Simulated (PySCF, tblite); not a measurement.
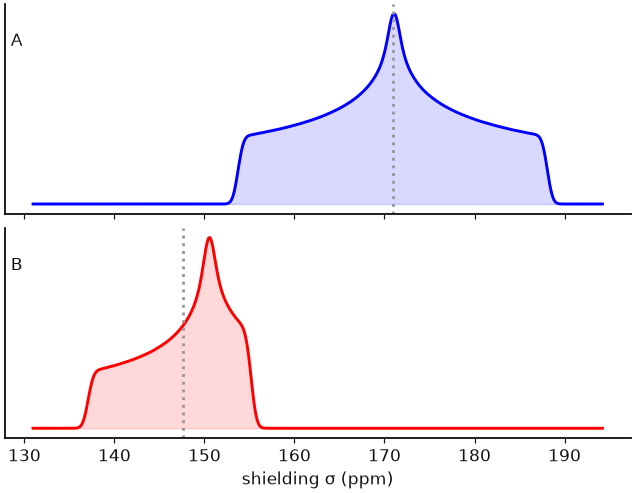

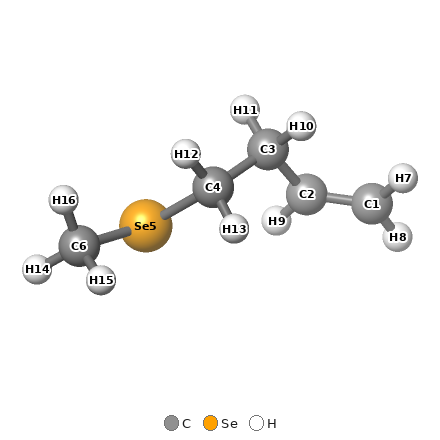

Static powder patterns (¹³C) from GIAO shielding tensors of C₅H₁₀Se, SMILES C=CCC[Se]C, PBE0/pcSseg-1 in PySCF 2.14.0, at a GFN2-xTB geometry (a minimum by its frequencies); absolute shielding, one fixed geometry of the isolated molecule without any motion, no dipolar terms. The dotted line is the isotropic value; skew is 3(σiso − σ22)/span.

### The panels belong to C3 and C6. Which is which?

panel A: C6, σ11, σ22, σ33 = 154, 171, 188 ppm, isotropic 171, span 34 ppm, skew −0.01; panel B: C3, σ11, σ22, σ33 = 137, 151, 155 ppm, isotropic 148, span 18 ppm, skew −0.49.

Caveats: the tight-binding geometry is rougher than a DFT one and adds to the error; relativity, spin-orbit coupling included, is left out, which matters for Se nuclei and their neighbours; one conformer of a flexible molecule.

Wall times with 16 atoms in the input: PBE0/pcSseg-1 NMR shielding in PySCF, 23 s, on one thread of Arm Neoverse V1. The hosts were shared with other jobs.
